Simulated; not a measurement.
# Ag(110) / 1 × (1 Al(110), 1 Ag(110)) / Ag(110): do interface resistances add?, part 3 of 3

Wanted: transmission through repeats of Ag(110) / 1 × (1 Al(110), 1 Ag(110)) / Ag(110).

unnamed code; plane-wave DFT, PBE, PAW files; ballistic transport by layer matching (Landauer), zero bias.

So far, transmission per spin nearest the Fermi level: step 2 (with 1 film) 1.13; step 3 (15 atoms, bilayers 2) 0.930; step 4 (19 atoms, bilayers 4) 0.761; step 5 (23 atoms, bilayers 6) 0.693; step 6 (27 atoms, bilayers 8) 0.641.

## (8) With 2 films

This step: plane-wave DFT, PBE, PAW files; ballistic transport by layer matching (Landauer), zero bias; changed: scf.mixing.algorithm = "broyden", scf.mixing.beta = 0.7, scf.mixing.ndim = 8, kpoints.mp_grid.shift = [0.5, 0.5, 0.5].

System of this step: Ag(110) / 2 × (1 Al(110), 1 Ag(110)) / Ag(110). The cell holds 15 atoms: 13 Ag and 2 Al. Its edges and angles: a = 2.889 Å, b = 4.086 Å, c = 21.735 Å, α = 84.6°, β = 86.2°, γ = 90.0°. It derives from Ag and Al. Regions: lead, 12 atoms (12 Ag); films, 3 atoms (2 Al and 1 Ag). The structure is stacked along c, and the current runs across the ab planes.

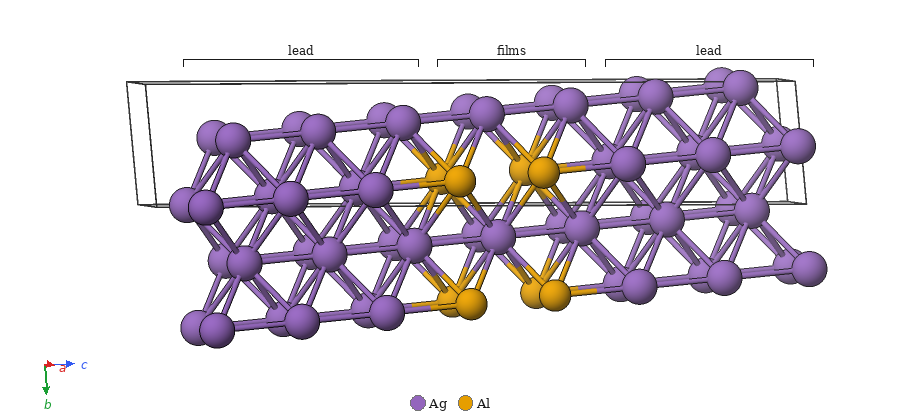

The cell of this step (silver purple, aluminium orange). 2×2×1 cells are drawn.

Input file input.yaml:

```yaml
crystal:
  lattice:
    - [2.8893797293, 0.0, 0.0]
    - [0.0, 4.0862, 0.0]
    - [1.4446898646, 2.0431, 21.5900062706]
  atoms:
    - { symbol: Ag, position: [0.9832713126, 0.9832713126, 0.0334573748] }
    - { symbol: Ag, position: [0.4498139378, 0.4498139378, 0.1003721245] }
    - { symbol: Ag, position: [0.9163565629, 0.9163565629, 0.1672868741] }
    - { symbol: Ag, position: [0.3828991881, 0.3828991881, 0.2342016238] }
    - { symbol: Ag, position: [0.8494418133, 0.8494418133, 0.3011163734] }
    - { symbol: Ag, position: [0.3159844384, 0.3159844384, 0.3680311231] }
    - { symbol: Al, position: [0.7829922192, 0.7829922192, 0.4340155616] }
    - { symbol: Ag, position: [0.25, 0.25, 0.5] }
    - { symbol: Al, position: [0.7170077808, 0.7170077808, 0.5659844384] }
    - { symbol: Ag, position: [0.1840155616, 0.1840155616, 0.6319688769] }
    - { symbol: Ag, position: [0.6505581867, 0.6505581867, 0.6988836266] }
    - { symbol: Ag, position: [0.1171008119, 0.1171008119, 0.7657983762] }
    - { symbol: Ag, position: [0.5836434371, 0.5836434371, 0.8327131259] }
    - { symbol: Ag, position: [0.0501860622, 0.0501860622, 0.8996278755] }
    - { symbol: Ag, position: [0.5167286874, 0.5167286874, 0.9665426252] }
kpoints:
  mp_grid: { grid: [13, 9, 2], shift: [0.5, 0.5, 0.5] }
hamiltonian:
  xc: pbe
scf:
  occupations: { method: fermi_dirac, width: 0.1 }
  mixing: { algorithm: broyden, beta: 0.7, ndim: 8 }
output:
  transmission:
    leads: [[0, 1]]
    kmesh: [26, 18]
    e_range: [-0.27, 0.27]
    de: 0.036
  write_potential: true
  write_density: true
  volumetric_format: npy
```

On the command line:

```console
> dft run input.yaml --threads 4 --pin off --max-ram 8192MiB --backend cpu --events-out ev --progress --plain --runs-dir out
```

Numbers of over 12 decimals in the logs are rounded to 6 here.

The program printed:

```text
[...]
Crystal: 15 atoms, lattice volume = 254.904 Å³
Basis set: ecut = 420 eV, 5003 PW (Γ)
Bands: 152, of which v1, the nominal top of the filled ones, is band 127 counted from 1 (126 counted from 0)
Symmetry: 2 space group operations
k-points: 117 of 234
[...]
SCF iter   1: F=—  HF=-99752.338898 eV  |F-HF|=—  |Δ(HF+E_count)|=         —  Δρ=1.62e-3  dr2=1.90e-2  ethr=1.77e-3  ⟨swp⟩=5.0  Hψ=55389  notcnv=0  defer=663
[...]
SCF iter   8: F=-99752.342666 eV  HF=-99752.342666 eV  |F-HF|=4.56e-8  |Δ(HF+E_count)|=   6.26e-8  Δρ=4.62e-6  dr2=8.03e-8  ethr=3.95e-11  ⟨swp⟩=7.3  Hψ=68512  notcnv=0
SCF 1 converged in 8 iterations: F = -99752.342666 eV  dr2 = 8.03e-8
[...]
transmission: 639 of 6372 steps passed
transmission: 1279 of 6372 steps passed
[...]
transmission: 6372 of 6372 steps passed
SCF converged after 8 iterations
Stability not checked: this state was not tested for a lower state beside it, because the mixer in use, unlike msr1, does not test its closes by its own steps (another_mixer; see scf.mixing.algorithm and scf.lower_state_search)
Free energy (F): -99752.342666 eV
[...]
Internal energy: -99752.193624 eV  (E = F + TS)
E sigma→0 (E₀):  -99752.268145 eV
Entropy (-TS):   -0.149042 eV (-9.936 meV/atom)
Fermi energy:    16.266567 eV
[...]
--- Band table (eV; the first three rows and the last of 117) ---
  k-point 0: bands = [... 123 lower, 13.8416, 15.0397, 15.6766, 16.0779, 17.3482, 17.7484, 18.1750, 18.8059, ... 21 higher]
  k-point 1: bands = [... 123 lower, 13.9488, 14.8626, 15.6753, 16.3170, 17.3787, 17.4681, 18.0748, 18.9605, ... 21 higher]
  k-point 2: bands = [... 123 lower, 13.7205, 14.4625, 15.1846, 15.9325, 16.0190, 16.8879, 17.3127, 18.0087, ... 21 higher]
  k-point 116: bands = [... 123 lower, 16.4807, 16.5912, 16.7296, 17.2638, 17.3436, 17.6315, 18.2243, 18.3890, ... 21 higher]
--- Transmission ---
  basis      : 101 plane waves across, 27 finite elements along
  points     : 236, standing for a mesh of 26 x 18
[...]
filled         : 23.0 meV under the level at which it is neutral
    channels       : 1.382479e0 a spin
[...]
slowest decay  : 0.0570 /Å at (0.0769, 0.5000)
  junction   : crystal 0 to crystal 0, 0.70 to 20.84 Å
    transmission   : 9.212263e-1 a spin
[...]
resistance     : 5.3624e-4 Ω µm² beyond half of each lead's own
```

The job ended after 4.7 min (4 threads of Arm Neoverse V2, shared host; peak memory 2.8 GiB; 18 min of CPU time).

Numbers from this step:

- free energy: -99752.3427 eV
- energy at zero smearing: -99752.2681 eV
- Fermi energy: 16.27 eV
- step of the lead's potential: 2.7 meV
- ballistic conductance of the lead: 9.02e14 S/m²
- estimated errors of the lead's conductance: 0, 4.7, 0.3 % (band edges, k-mesh, distance from neutral)
- lead conductance per cell: 1.374 G₀
- conductance of the junction: 6.08e14 S/m²
- junction conductance per cell: 0.9263 G₀
- estimated errors of the junction's conductance: 0, 0, 3.3, 0.4, 0 % (energy step, band edges, k-mesh, leads' steps, distance from neutral)
- area resistance that the stack adds (contact term taken off, spin by spin): 0.5362 fΩ m²

Per spin. The transmission, zone mean by energy, zero at the Fermi level:

```
energy (eV)  transmission, zone mean
     -0.270                    0.930
     -0.234                    0.944
     -0.198                    0.938
     -0.162                    0.928
     -0.126                    0.922
     -0.090                    0.921
     -0.054                    0.915
     -0.018                    0.932
      0.018                    0.921
      0.054                    0.922
      0.090                    0.925
      0.126                    0.923
      0.162                    0.917
      0.198                    0.914
      0.234                    0.908
      0.270                    0.897
```

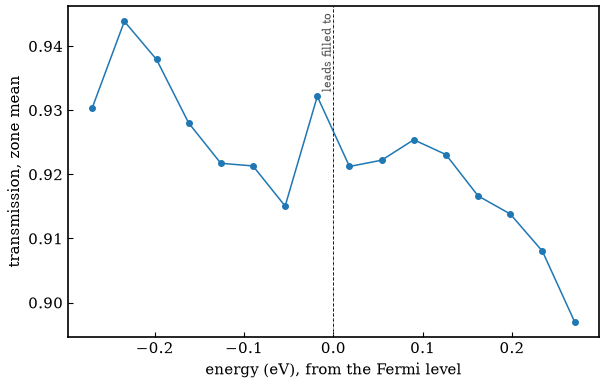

Transmission, zone mean, plotted against energy.

With the changed settings the conductance of the junction moves by 0.28 % from the earlier run's 6.1e14 S/m².

## (9) Summary of results

```yaml
area_resistance_1_film: 0.242 fΩ m²
area_resistance_2_films: 0.546 fΩ m²
area_resistance_4_films: 0.925 fΩ m²
area_resistance_6_films: 1.09 fΩ m²
area_resistance_8_films: 1.16 fΩ m²
```

In words: The stack adds 0.24 fΩ m² with 1 film and 1.2 fΩ m² with 8. From 2 to 8 films it grows by 113 %. The last film adds 0.035 fΩ m², against 0.24 per film at the start: coherent reflections don't add like series resistors. Atoms sit on ideal sites and aren't relaxed. Al(110) is stretched by 0.94 % in plane to fit Ag(110), at its own atomic volume.

[Logs are printed without paths, hosts, clocks, repeated set-up lines and the standing remarks that a program may print on its own settings, such as how far it seeks lower states.]

[Hosts, paths, dates, database ids (printed as entryN), source tags and the programs' standing remarks are cut or masked in the printed files.]
